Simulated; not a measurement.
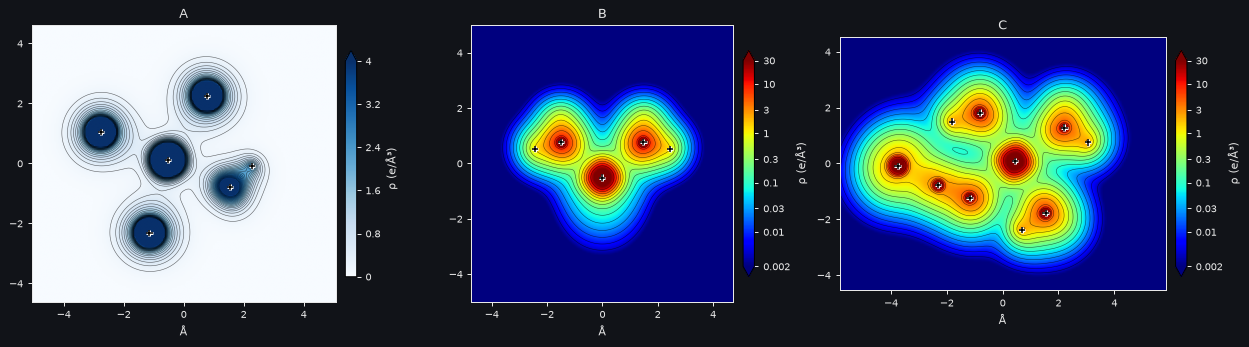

The electron density of 3 systems, each on a plane through atoms (crosses mark nuclei in the plane).

The calculation used an electronic-structure code, UKS PBE0-D4/def2-TZVP.

System 1: H$_{8}$NiO$_{4}$ (charge +3, quartet), the plane of atoms O2, Ni1 and O5. Geometry: PBE-D4/def2-SVP.

```xyz
13

Ni    0.0004    0.0001    0.0009
O     0.4247   -0.0800    1.9086
H     1.1648    0.3863    2.3956
H    -0.1972   -0.4307    2.6117
O     1.8066    0.2650   -0.7009
H     2.0091    0.5846   -1.6287
H     2.6726   -0.0649   -0.3219
O    -1.2894    1.3785   -0.5134
H    -1.3046    2.3065   -0.1359
H    -1.8945    1.3888   -1.3109
O    -0.9429   -1.5657   -0.6951
H    -1.9314   -1.7076   -0.7653
H    -0.5182   -2.4609   -0.8447
```

System 2: CH$_{15}$N$_{6}$NiS (charge +1, triplet), the plane of atoms N9, Ni1 and N13. Geometry: PBE-D4/def2-SVP.

```csv
atom,x (Å),y (Å),z (Å)
Ni,-0.0940,-0.0095,-0.1210
N,-0.6450,-0.0591,1.8952
C,0.2114,0.0074,2.7499
S,1.4312,0.1017,3.8013
N,0.3047,0.0251,-2.2271
H,1.0411,-0.6296,-2.5304
H,0.6039,0.9456,-2.5821
H,-0.5213,-0.2216,-2.7922
N,2.0064,0.0415,0.3438
H,2.5629,-0.7804,0.0654
H,2.1031,0.0880,1.3825
H,2.5428,0.8468,-0.0118
N,-2.2424,-0.0536,-0.3834
H,-2.7437,0.7599,-0.7688
H,-2.4444,-0.0719,0.6316
H,-2.7099,-0.8772,-0.7895
N,-0.1988,2.1227,0.1039
H,-0.6161,2.1701,1.0479
H,-0.8003,2.6919,-0.5097
H,0.6878,2.6433,0.1746
N,-0.0993,-2.1477,0.0380
H,-0.4933,-2.2361,0.9894
H,0.8068,-2.6372,0.0721
H,-0.6936,-2.7200,-0.5795
```

System 3: Br$_{3}$FeH$_{9}$N$_{3}$ (mer-FeBr3(NH3)3) (sextet), the plane of atoms Br2, Fe1 and Br4. Geometry: r2SCAN-D4/def2-SVP.

```yaml
atoms:
  - { symbol: Fe, position_ang: [0.5210, 0.0034, -0.0195] }
  - { symbol: Br, position_ang: [0.1633, 0.0061, 2.4623] }
  - { symbol: Br, position_ang: [0.1140, -0.0003, -2.4940] }
  - { symbol: Br, position_ang: [2.9430, 0.0132, -0.0594] }
  - { symbol: N, position_ang: [-1.7464, -0.0120, -0.0409] }
  - { symbol: H, position_ang: [-2.0913, -0.8139, -0.5719] }
  - { symbol: H, position_ang: [-2.1030, 0.8067, -0.5371] }
  - { symbol: H, position_ang: [-2.1395, -0.0328, 0.9036] }
  - { symbol: N, position_ang: [0.4951, 2.1883, 0.0296] }
  - { symbol: H, position_ang: [0.4897, 2.5793, -0.9153] }
  - { symbol: H, position_ang: [1.3831, 2.4407, 0.4703] }
  - { symbol: H, position_ang: [-0.2498, 2.6176, 0.5808] }
  - { symbol: N, position_ang: [0.5182, -2.1811, 0.0355] }
  - { symbol: H, position_ang: [0.5403, -2.5718, -0.9093] }
  - { symbol: H, position_ang: [-0.2352, -2.6199, 0.5673] }
  - { symbol: H, position_ang: [1.3978, -2.4234, 0.4980] }
```

Match each panel to its system.

Answer. Panel A is system 3, Br$_{3}$FeH$_{9}$N$_{3}$: the plane holds Fe, Br, N and H. Fe–Br (2.42 Å): ρ at the midpoint is about 0.5 e/Å³, with its minimum of 0.45 e/Å³ about 1.1 Å from Fe. Panel B is system 1, H$_{8}$NiO$_{4}$: the plane holds Ni, O and H. Ni–O (1.96 Å): ρ at the midpoint is about 0.59 e/Å³. Panel C is system 2, CH$_{15}$N$_{6}$NiS: the plane holds Ni, N, C, S and H. C–N (1.21 Å): ρ at the midpoint is about 3.2 e/Å³.

Cost: 3 timed runs behind this (PBE0-D4/def2-TZVP single point; inputs of 13 to 24 atoms) needed 12 to 72 s of wall time each, on 4 threads of various Arm Neoverse and Intel Xeon processors. Launch command of the longest: `dft run in.yaml --threads 4 --pin off --events-out ev --progress --plain --max-ram 9574MiB`. The hosts were shared, so the times are rough. The program was a development build.
